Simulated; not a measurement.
## SiC: geometry relaxation (part 1 of 2)

- system: SiC (slab, 2 atoms in the cell)
- method: DFT PBE, scalar-relativistic, plane waves, PAW, no spin polarisation

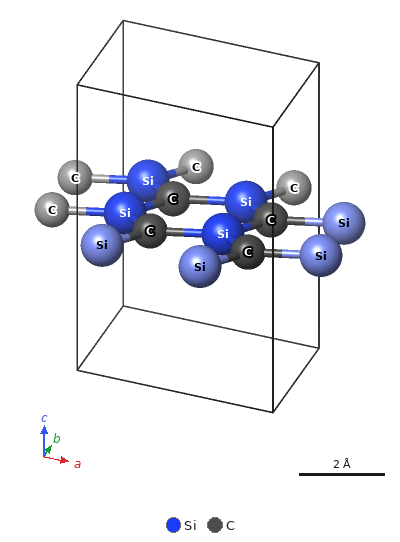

*The structure as given in the input (ball-and-stick view of the 2 × 2 repeat of the cell, with the vacuum cut short, seen slightly off an axis; neighbours outside the cell are drawn fainter). An atom can appear more than once, as a periodic image.*

Input:
```yaml
crystal:
  lattice:
    - [3.044599, 0.0, 0.0]
    - [-1.522299, 2.6367, 0.0]
    - [0.0, 0.0, 18.0]
  atoms:
    - { symbol: Si, position: [0.33333333, 0.66666667, 0.5] }
    - { symbol: C, position: [0.66666667, 0.33333333, 0.5] }
  periodic: [true, true, false]
basis:
  ecutwfc: 420
kpoints:
  mp_grid: { grid: [12, 12, 1] }
hamiltonian:
  xc: pbe
scf:
  occupations: { method: gaussian, width: 0.02 }
output:
  forces: true
  stress: true
  eigenvalues: true
  write_density: true
  write_potential: true
  elf: true
  volumetric_format: npy
relax:
  adjacent_minimum: "off"
  f_tol: 0.005
  max_steps: 80
  cell: { stress_2d_tol: 0.02 }
```

Command:
```bash
dft run input.yaml --threads 4 --pin off --max-ram 11264MiB --backend cpu --events-out ev --progress --plain --runs-dir out
```

Log:
```
Warning: crystal.periodic: the lattice vector that does not repeat stood 0.000° off the slab's normal, 18.000 Å along it as the deck builds it. The run solves the slab on a vector along the normal, 23.800 Å long, with every atom where it was (on the deck's vector they left 18.00 Å outside them, and the widest stretch free of ions among them is 0.00 Å). A fractional position that the run reports is one of the run's cell, which starts as this one, and not of the deck's: it goes into a deck with that cell's vectors. The slab on that cell runs as it stands in a deck that lists each atom with its symbol and moment, types crystal.periodic and leaves out crystal.checkpoint, crystal.saddle_side, crystal.structure_sha256, crystal.space_group, crystal.setting, crystal.reduce_to_primitive, crystal.supercell, crystal.defects and each atom's wyckoff. Where those keys changed the vectors of the plane, lay the indices of each lattice_plane and lattice_line anew on these rows. Along the normal they count this vector already. An outside_sphere can name other atoms there (type this run's as sites). In the order of the run's atom list the slab is: crystal.lattice: [[3.044599, 0.0, 0.0], [-1.522299, 2.6367, 0.0], [0.0, -0.0, 23.8]]; position: [0.33333333, 0.66666667, 0.3781512605042017]; position: [0.66666667, 0.33333333, 0.3781512605042017];
crystal.periodic: the lattice vector that does not repeat stood 0.000° off the slab's normal, 18.000 Å along it as the deck builds it. The run solves the slab on a vector along the normal, 23.800 Å long, with every atom where it was (on the deck's vector they left 18.00 Å outside them, and the widest stretch free of ions among them is 0.00 Å). A fractional position that the run reports is one of the run's cell, which starts as this one, and not of the deck's: it goes into a deck with that cell's vectors. The slab on that cell runs as it stands in a deck that lists each atom with its symbol and moment, types crystal.periodic and leaves out crystal.checkpoint, crystal.saddle_side, crystal.structure_sha256, crystal.space_group, crystal.setting, crystal.reduce_to_primitive, crystal.supercell, crystal.defects and each atom's wyckoff. Where those keys changed the vectors of the plane, lay the indices of each lattice_plane and lattice_line anew on these rows. Along the normal they count this vector already. An outside_sphere can name other atoms there (type this run's as sites). In the order of the run's atom list the slab is: crystal.lattice: [[3.044599, 0.0, 0.0], [-1.522299, 2.6367, 0.0], [0.0, -0.0, 23.8]]; position: [0.33333333, 0.66666667, 0.3781512605042017]; position: [0.66666667, 0.33333333, 0.3781512605042017];
Engine: dft, x86_64-unknown-linux-gnu
Pseudopotentials: kind: paw
Pseudopotential: Si, paw, valence charge 4, recommended cutoff 420 eV (normal), Si.paw
Pseudopotential: C, paw, valence charge 4, recommended cutoff 420 eV (normal), C.paw
Functional definition: PBE
  parameter kappa = 0.804
  parameter beta = 0.06672455060314922
  exchange = pbe_x(kappa = kappa, mu = beta*pi^2/3)
  correlation = pbe_c(beta = beta)
Crystal: 2 atoms, lattice volume = 191.059 Å³
Basis set: ecut = 420 eV, 3679 PW (Γ), exchange–correlation on 48×48×320 points (8 copies of the dense FFT grid, shifted against one another)
Bands: 8, of which v1, the nominal top of the filled ones, is band 4 counted from 1 (3 counted from 0)
Symmetry: 12 space group operations
Space group: P-6m2 (ITA 187), of the structure as read, at distance tolerance 5.8e-5 Å
k-points: 19 of 144 (time reversal used)
Non-local potential: Si, projectors of the file, l = 0: 2, l = 1: 2, l = 2: 2
Non-local potential: C, projectors of the file, l = 0: 2, l = 1: 2, l = 2: 1
PAW form: soft (Blöchl's): semilocal exchange-correlation on the pseudo side does not see the compensation charge
PAW one-centre angular grid: Si, 110 points (default); XC on 64 Gauss nodes
PAW one-centre angular grid: C, 110 points (default); XC on 64 Gauss nodes
Initial density: superposition of atomic densities (neutral atoms: chi_scale 0, normalization atom), corrected by the library's trained network
Initial wavefunctions: pseudopotential atomic-orbital guess
Functional: x = pbe(κ = 0.804, μ = 0.2195149727645171), c = pbe(β = 0.06672455060314922)
SCF iter   1: F=—  HF=-886.116469 eV  |F-HF|=—  |Δ(HF+E_count)|=         —  Δρ=1.08e-3  dr2=3.18e-3  ethr=1.77e-3  ⟨swp⟩=10.1  Hψ=1920  notcnv=0
preconditioner: auto → none  [insulator: Δε(μ)=2.658 eV  Ē_g=11.558 eV  σ=0.020 eV  W_gap=1.00  n_scr=12 (ndim 8)  ℏωp=7.6 eV  f_vac=0.791  D(μ)=0.00/eV (n_scr^D=0)  ε∞_Penn≈1.4]
SCF iter   2: F=—  HF=-886.116844 eV  |F-HF|=—  |Δ(HF+E_count)|=   3.74e-4  Δρ=4.87e-4  dr2=5.21e-4  ethr=3.97e-5  ⟨swp⟩=4.4  Hψ=588  notcnv=0
SCF iter   3: F=—  HF=-886.117342 eV  |F-HF|=—  |Δ(HF+E_count)|=   4.99e-4  Δρ=1.43e-4  dr2=4.35e-5  ethr=6.51e-6  ⟨swp⟩=3.5  Hψ=353  notcnv=0
SCF iter   4: F=—  HF=-886.117314 eV  |F-HF|=—  |Δ(HF+E_count)|=   2.85e-5  Δρ=8.76e-5  dr2=1.51e-5  ethr=5.44e-7  ⟨swp⟩=3.0  Hψ=356  notcnv=0
SCF iter   5: F=—  HF=-886.117317 eV  |F-HF|=—  |Δ(HF+E_count)|=   2.63e-6  Δρ=2.74e-5  dr2=1.53e-6  ethr=1.89e-7  ⟨swp⟩=2.9  Hψ=270  notcnv=0
SCF iter   6: F=—  HF=-886.117318 eV  |F-HF|=—  |Δ(HF+E_count)|=   1.49e-6  Δρ=9.57e-6  dr2=1.96e-7  ethr=1.91e-8  ⟨swp⟩=2.8  Hψ=296  notcnv=0
iter 7 did not close the SCF: its close was put off until two iterations running show no level that it waits for move by more than its bar (scf_convergence_deferred on its scf_iter line)
SCF iter   7: F=-886.117318 eV  HF=-886.117318 eV  |F-HF|=9.33e-9  |Δ(HF+E_count)|=   2.23e-7  Δρ=1.08e-6  dr2=2.44e-9  ethr=1.25e-9  ⟨swp⟩=18.1  Hψ=1565  notcnv=0
iter 8 did not close the SCF: its close was put off until two iterations running show no level that it waits for move by more than its bar (scf_convergence_deferred on its scf_iter line)
SCF iter   8: F=-886.117318 eV  HF=-886.117318 eV  |F-HF|=6.82e-12  |Δ(HF+E_count)|=   1.03e-8  Δρ=1.27e-7  dr2=3.35e-11  ethr=3.05e-11  ⟨swp⟩=9.3  Hψ=1115  notcnv=0
SCF iter   9: F=-886.117318 eV  HF=-886.117318 eV  |F-HF|=1.93e-12  |Δ(HF+E_count)|=  1.88e-11  Δρ=1.08e-8  dr2=1.74e-13  ethr=1.00e-12  ⟨swp⟩=6.7  Hψ=865  notcnv=0
SCF 1 converged in 9 iterations: F = -886.117318 eV  dr2 = 1.74e-13
  greatest PAW one-centre occupation: 0.659 electrons in one spin orbital (limit 2), on the C atom at site 1 (counted from 0), in its partial waves of l = 0
relax step   1: F+E_penalty+E_count = -886.11731824 eV  Δ(F+E_penalty+E_count) = +0.000e0 eV  max|allowed force component| = 1.480e-16 eV/Å  Δτ_max = 0.0000 Å  P = +4.287 N/m  Ω = 191.059 Å³  fix = [c, alpha, beta]  reactions: c +0.000 N/m  (9 SCF iters, accepted)
Crystal: 2 atoms, lattice volume = 194.084 Å³
Basis set: ecut = 420 eV, 3763 PW (Γ), exchange–correlation on 48×48×320 points (8 copies of the dense FFT grid, shifted against one another)
Initial density: handed on by an earlier stage of this run
Initial wavefunctions: those handed on with the density
iter 1 solved again at ethr=1.64e-4 eV; its pass at ethr=3.10e-3 eV (dr2=1.31e-2 eV) is discarded
SCF iter   1: F=—  HF=-886.146593 eV  |F-HF|=—  |Δ(HF+E_count)|=         —  Δρ=2.13e-3  dr2=1.31e-2  ethr=1.64e-4  ⟨swp⟩=1.4  Hψ=1401  notcnv=0
preconditioner: auto → none  [insulator: Δε(μ)=2.526 eV  Ē_g=11.363 eV  σ=0.020 eV  W_gap=1.00  n_scr=12 (ndim 8)  ℏωp=7.5 eV  f_vac=0.791  D(μ)=0.00/eV (n_scr^D=0)  ε∞_Penn≈1.4]
SCF iter   2: F=—  HF=-886.142971 eV  |F-HF|=—  |Δ(HF+E_count)|=   3.62e-3  Δρ=9.39e-4  dr2=1.70e-3  ethr=1.63e-4  ⟨swp⟩=2.9  Hψ=346  notcnv=0
SCF iter   3: F=—  HF=-886.142470 eV  |F-HF|=—  |Δ(HF+E_count)|=   5.02e-4  Δρ=2.11e-4  dr2=6.31e-5  ethr=2.12e-5  ⟨swp⟩=3.1  Hψ=315  notcnv=0
SCF iter   4: F=—  HF=-886.142406 eV  |F-HF|=—  |Δ(HF+E_count)|=   6.40e-5  Δρ=4.53e-5  dr2=1.89e-6  ethr=7.89e-7  ⟨swp⟩=2.7  Hψ=259  notcnv=0
iter 5 did not close the SCF: its close was put off until two iterations running show no level that it waits for move by more than its bar (scf_convergence_deferred on its scf_iter line)
SCF iter   5: F=-886.142405 eV  HF=-886.142406 eV  |F-HF|=8.63e-8  |Δ(HF+E_count)|=   3.97e-8  Δρ=8.15e-6  dr2=1.49e-7  ethr=2.50e-9  ⟨swp⟩=17.4  Hψ=1640  notcnv=0
SCF iter   6: F=-886.142405 eV  HF=-886.142405 eV  |F-HF|=7.81e-10  |Δ(HF+E_count)|=   2.13e-8  Δρ=1.16e-6  dr2=2.46e-9  ethr=1.86e-9  ⟨swp⟩=9.3  Hψ=1063  notcnv=0
SCF 2 converged in 6 iterations: F = -886.142405 eV  dr2 = 2.46e-9
  greatest PAW one-centre occupation: 0.655 electrons in one spin orbital (limit 2), on the C atom at site 1 (counted from 0), in its partial waves of l = 0
relax step   2: F+E_penalty+E_count = -886.14240549 eV  Δ(F+E_penalty+E_count) = -2.509e-2 eV  max|allowed force component| = 2.035e-16 eV/Å  Δτ_max = 0.0000 Å  P = +2.201 N/m  Ω = 194.084 Å³  energy of the carried Pulay correction = -5.253e-4 eV  fix = [c, alpha, beta]  reactions: c +0.000 N/m  (6 SCF iters, dr2 threshold 2.00e-7 eV, accepted)
Crystal: 2 atoms, lattice volume = 197.353 Å³
Basis set: ecut = 420 eV, 3847 PW (Γ), exchange–correlation on 48×48×320 points (8 copies of the dense FFT grid, shifted against one another)
iter 1 solved again at ethr=1.82e-4 eV; its pass at ethr=3.10e-3 eV (dr2=1.45e-2 eV) is discarded
SCF iter   1: F=—  HF=-886.156341 eV  |F-HF|=—  |Δ(HF+E_count)|=         —  Δρ=2.22e-3  dr2=1.46e-2  ethr=1.82e-4  ⟨swp⟩=1.4  Hψ=1428  notcnv=0
preconditioner: auto → none  [insulator: Δε(μ)=2.473 eV  Ē_g=11.268 eV  σ=0.020 eV  W_gap=1.00  n_scr=12 (ndim 8)  ℏωp=7.5 eV  f_vac=0.791  D(μ)=0.00/eV (n_scr^D=0)  ε∞_Penn≈1.4]
SCF iter   2: F=—  HF=-886.152399 eV  |F-HF|=—  |Δ(HF+E_count)|=   3.94e-3  Δρ=1.02e-3  dr2=2.08e-3  ethr=1.82e-4  ⟨swp⟩=2.9  Hψ=349  notcnv=0
SCF iter   3: F=—  HF=-886.151800 eV  |F-HF|=—  |Δ(HF+E_count)|=   6.00e-4  Δρ=2.23e-4  dr2=7.23e-5  ethr=2.59e-5  ⟨swp⟩=3.0  Hψ=309  notcnv=0
SCF iter   4: F=—  HF=-886.151735 eV  |F-HF|=—  |Δ(HF+E_count)|=   6.46e-5  Δρ=4.57e-5  dr2=1.94e-6  ethr=9.03e-7  ⟨swp⟩=2.7  Hψ=263  notcnv=0
iter 5 did not close the SCF: its close was put off until two iterations running show no level that it waits for move by more than its bar (scf_convergence_deferred on its scf_iter line)
SCF iter   5: F=-886.151735 eV  HF=-886.151735 eV  |F-HF|=1.05e-7  |Δ(HF+E_count)|=   3.22e-8  Δρ=8.71e-6  dr2=1.76e-7  ethr=2.50e-9  ⟨swp⟩=17.5  Hψ=1627  notcnv=0
SCF iter   6: F=-886.151735 eV  HF=-886.151735 eV  |F-HF|=1.03e-9  |Δ(HF+E_count)|=   2.67e-8  Δρ=1.30e-6  dr2=3.07e-9  ethr=2.20e-9  ⟨swp⟩=9.3  Hψ=1060  notcnv=0
SCF 3 converged in 6 iterations: F = -886.151735 eV  dr2 = 3.07e-9
  greatest PAW one-centre occupation: 0.652 electrons in one spin orbital (limit 2), on the C atom at site 1 (counted from 0), in its partial waves of l = 0
relax step   3: F+E_penalty+E_count = -886.15173490 eV  Δ(F+E_penalty+E_count) = -9.329e-3 eV  max|allowed force component| = 3.146e-16 eV/Å  Δτ_max = 0.0000 Å  P = +0.138 N/m  Ω = 197.353 Å³  energy of the carried Pulay correction = -1.084e-3 eV  fix = [c, alpha, beta]  reactions: c +0.000 N/m  (6 SCF iters, dr2 threshold 2.00e-7 eV, accepted)
Crystal: 2 atoms, lattice volume = 197.575 Å³
iter 1 solved again at ethr=8.01e-7 eV; its pass at ethr=3.10e-3 eV (dr2=6.41e-5 eV) is discarded
SCF iter   1: F=—  HF=-886.151793 eV  |F-HF|=—  |Δ(HF+E_count)|=         —  Δρ=1.48e-4  dr2=6.44e-5  ethr=8.01e-7  ⟨swp⟩=1.3  Hψ=1366  notcnv=0
preconditioner: auto → none  [insulator: Δε(μ)=2.540 eV  Ē_g=11.354 eV  σ=0.020 eV  W_gap=1.00  n_scr=12 (ndim 8)  ℏωp=7.5 eV  f_vac=0.790  D(μ)=0.00/eV (n_scr^D=0)  ε∞_Penn≈1.4]
SCF iter   2: F=—  HF=-886.151734 eV  |F-HF|=—  |Δ(HF+E_count)|=   5.96e-5  Δρ=6.69e-5  dr2=8.94e-6  ethr=8.01e-7  ⟨swp⟩=2.2  Hψ=231  notcnv=0
SCF iter   3: F=—  HF=-886.151739 eV  |F-HF|=—  |Δ(HF+E_count)|=   5.33e-6  Δρ=1.50e-5  dr2=3.21e-7  ethr=1.12e-7  ⟨swp⟩=3.1  Hψ=259  notcnv=0
SCF iter   4: F=-886.151739 eV  HF=-886.151739 eV  |F-HF|=2.50e-9  |Δ(HF+E_count)|=   1.17e-7  Δρ=3.15e-6  dr2=9.36e-9  ethr=5.97e-10  ⟨swp⟩=14.8  Hψ=1446  notcnv=0
SCF 4 converged in 4 iterations: F = -886.151739 eV  dr2 = 9.36e-9
relax step   4: F+E_penalty+E_count = -886.15173886 eV  Δ(F+E_penalty+E_count) = -3.961e-6 eV  max|allowed force component| = 2.683e-16 eV/Å  Δτ_max = 0.0000 Å  P = +0.005 N/m  Ω = 197.575 Å³  energy of the carried Pulay correction = -1.121e-3 eV  fix = [c, alpha, beta]  reactions: c +0.000 N/m  (4 SCF iters, dr2 threshold 4.78e-8 eV, accepted)
Initial wavefunctions: pseudopotential atomic-orbital guess (no wavefunctions were taken with the density)
iter 1 solved again at ethr=2.03e-6 eV; its pass at ethr=3.10e-3 eV (dr2=1.63e-4 eV) is discarded
SCF iter   1: F=—  HF=-886.153190 eV  |F-HF|=—  |Δ(HF+E_count)|=         —  Δρ=5.66e-5  dr2=1.02e-6  ethr=2.03e-6  ⟨swp⟩=4.7  Hψ=2510  notcnv=0
eigensolver tolerance schedule: the retry pair's looser diagonalisation over-reported the residual by 158.43 of it (diagonalisation noise at 0.12 of the residual, at the tolerance the schedule requests for it); recorded, not acted on — ethr = c·dr2/N_el stays at c = 1.0e-1
preconditioner: auto → none  [insulator: Δε(μ)=2.546 eV  Ē_g=11.356 eV  σ=0.020 eV  W_gap=1.00  n_scr=12 (ndim 8)  ℏωp=7.5 eV  f_vac=0.790  D(μ)=0.00/eV (n_scr^D=0)  ε∞_Penn≈1.4]
SCF iter   2: F=—  HF=-886.153159 eV  |F-HF|=—  |Δ(HF+E_count)|=   3.15e-5  Δρ=2.74e-5  dr2=2.29e-7  ethr=1.27e-8  ⟨swp⟩=3.0  Hψ=294  notcnv=0
SCF iter   3: F=—  HF=-886.153162 eV  |F-HF|=—  |Δ(HF+E_count)|=   3.30e-6  Δρ=1.06e-5  dr2=5.34e-8  ethr=2.87e-9  ⟨swp⟩=2.8  Hψ=281  notcnv=0
SCF iter   4: F=—  HF=-886.153163 eV  |F-HF|=—  |Δ(HF+E_count)|=   8.18e-7  Δρ=8.90e-7  dr2=6.77e-10  ethr=6.68e-10  ⟨swp⟩=2.5  Hψ=274  notcnv=0
SCF iter   5: F=—  HF=-886.153163 eV  |F-HF|=—  |Δ(HF+E_count)|=   4.85e-9  Δρ=2.53e-7  dr2=1.36e-10  ethr=8.46e-12  ⟨swp⟩=3.0  Hψ=283  notcnv=0
SCF iter   6: F=—  HF=-886.153163 eV  |F-HF|=—  |Δ(HF+E_count)|=  2.47e-11  Δρ=1.00e-7  dr2=1.96e-11  ethr=1.70e-12  ⟨swp⟩=2.5  Hψ=250  notcnv=0
SCF iter   7: F=-886.153163 eV  HF=-886.153163 eV  |F-HF|=3.98e-12  |Δ(HF+E_count)|=  4.32e-12  Δρ=3.36e-8  dr2=2.01e-12  ethr=1.00e-12  ⟨swp⟩=10.1  Hψ=1043  notcnv=0
SCF 5 converged in 7 iterations: F = -886.153163 eV  dr2 = 2.01e-12
```

Time and hardware: a run of the PBE cell relaxation behind this (2 atoms in its input) took 4.1 s of wall time on 4 threads of AMD EPYC 9R45 (Zen 5), with a peak memory of 0.52 GiB. The host was shared, so the time is rough. The program was a development build.
